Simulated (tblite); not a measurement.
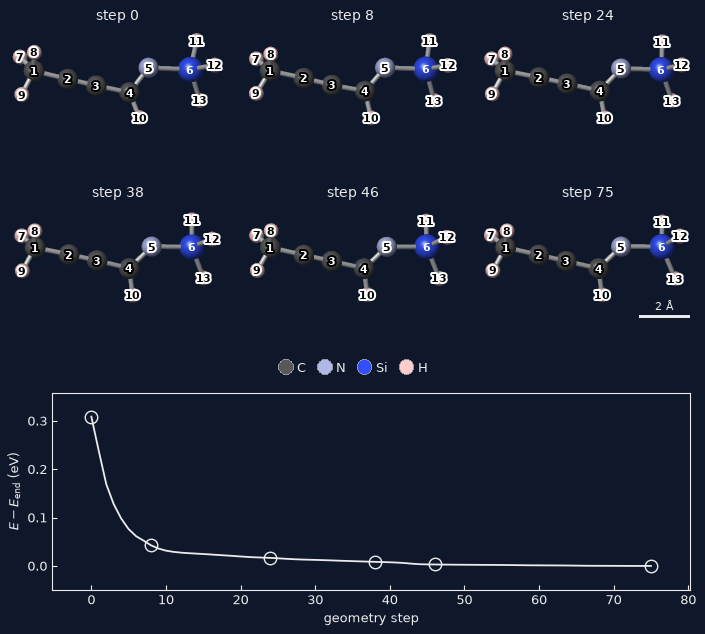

Frames of a relaxation of C$_{4}$H$_{7}$NSi, marked on the history of the run. Style: ball-and-stick. Shown at a tilt.

All numbers below come from tblite, GFN2-xTB geometry optimisation, gas phase. 

Question: Describe the path.

Answer: The largest move after the best rigid fit is that of H10, 0.47 Å. By element the largest moves are H 0.47 Å, C 0.15 Å, N 0.13 Å, Si 0.09 Å. Among the contacts that change: N5–Si6 1.763 → 1.713 Å, C1–H8 1.136 → 1.090 Å, C1–H7 1.133 → 1.090 Å, Si6–H11 1.491 → 1.461 Å. Among the angles between lasting bonds that change: N5–Si6–H12 113.0° → 103.4°, C3–C4–H10 123.1° → 114.1°, H11–Si6–H12 104.2° → 113.1°. Among other motions, groups turn about N5–Si6 by about 25°. After 75 geometry steps the energy has fallen by 0.309 eV. Cost: 0.3 s on 1 thread of Arm Neoverse V2 (shared host). From step 0 to 8: H10 moves most (0.14 Å), energy −0.266 eV. From step 8 to 24: H13 moves most (0.11 Å), energy −0.026 eV. From step 24 to 38: H10 moves most (0.15 Å), energy −0.008 eV. From step 38 to 46: H10 moves most (0.14 Å), energy −0.005 eV. From step 46 to 75: H12 moves most (0.10 Å), energy −0.003 eV.

| step | E − E(0), eV |
| --- | --- |
| 0 | 0.0000 |
| 1 | -0.0712 |
| 2 | -0.1397 |
| 3 | -0.1810 |
| 4 | -0.2107 |
| 5 | -0.2326 |
| 6 | -0.2473 |
| 7 | -0.2563 |
| 8 | -0.2661 |
| 9 | -0.2727 |
| 10 | -0.2771 |
| 13 | -0.2823 |
| 17 | -0.2860 |
| 20 | -0.2891 |
| 24 | -0.2921 |
| 27 | -0.2947 |
| 31 | -0.2967 |
| 34 | -0.2982 |
| 37 | -0.2998 |
| 41 | -0.3017 |
| 44 | -0.3051 |
| 48 | -0.3060 |
| 51 | -0.3064 |
| 54 | -0.3066 |
| 58 | -0.3073 |
| 61 | -0.3075 |
| 65 | -0.3080 |
| 68 | -0.3084 |
| 72 | -0.3086 |
| 75 | -0.3087 |
